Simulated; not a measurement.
## Electronic structure of LaTe in real space

```xyz
8
Lattice="6.4935 0.0000 0.0000 0.0000 6.4935 0.0000 0.0000 0.0000 6.4935" Properties=species:S:1:pos:R:3 pbc="T T T"
La    0.0000    0.0000    0.0000
La    3.2468    3.2468    0.0000
La    3.2468    0.0000    3.2468
La    0.0000    3.2468    3.2468
Te    3.2468    0.0000    0.0000
Te    0.0000    3.2468    0.0000
Te    0.0000    0.0000    3.2468
Te    3.2468    3.2468    3.2468
```

Space group Fm-3m; a generated structure, not necessarily the stable one; computed without spin polarisation.

Level of theory: DFT r2SCAN, scalar-relativistic, plane waves, PAW.

In a PAW calculation such maps are meaningful between the atoms, not at the nuclei.

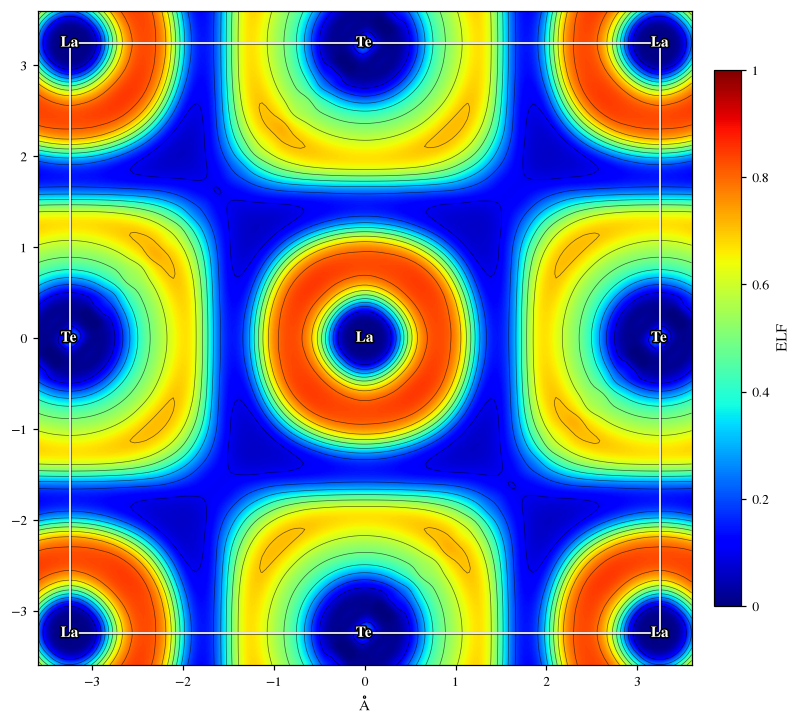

Figure 1. Electron localisation function on the (010) plane of the conventional cell.

**Interpret the plot.**

The section cuts through La and Te sites.
La–Te (3.25 Å): the ELF peaks at about 0.65 in the valence shell of Te, 1.3 Å from its nucleus, and drops to about 0.15 between the two atoms.
The features right at La lie inside the PAW spheres, where the map follows smoothed inner orbitals and isn't to be read closely.

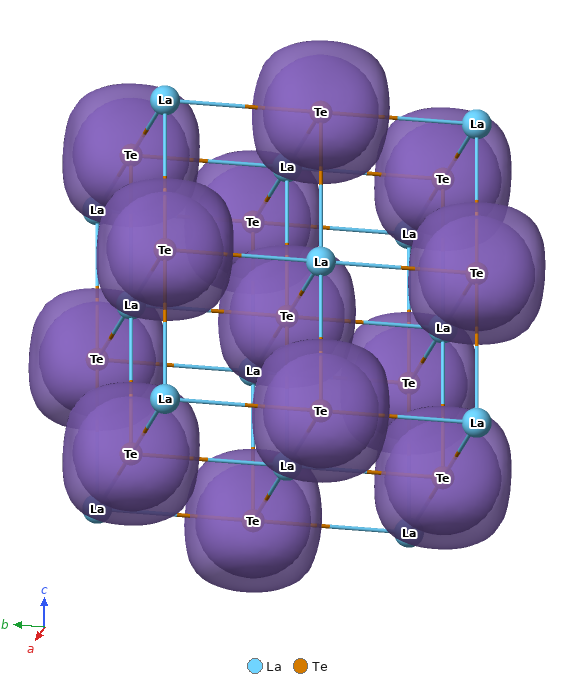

Figure 2. Isosurface of the electron localisation function at 0.65 (purple), seen at an oblique angle. Only the valence region is drawn (cores and ρ < 0.01 e/Å³ removed). Sticks mark near contacts.

**Identify the bonds, lone pairs and shells in this picture.**

The surface consists of four regions wrapped around Te (the valence shell of each), counted in one cell of 8 atoms. Any copies at cell faces, edges or corners count once.

**Does the calculation make it a metal, or give it a gap?**

It is gapless in this calculation (a metal or semimetal).

Time and hardware: the r2SCAN cell relaxation behind this (2 atoms in its input) took 18 s (wall time) on 4 threads of Arm Neoverse V2, with a peak memory of 0.66 GiB. Launch command: `dft run input.yaml --threads 4 --pin off --max-ram 8192MiB --backend cpu --events-out ev --progress --plain --runs-dir out`. The host was shared with other jobs. The program was a development build.
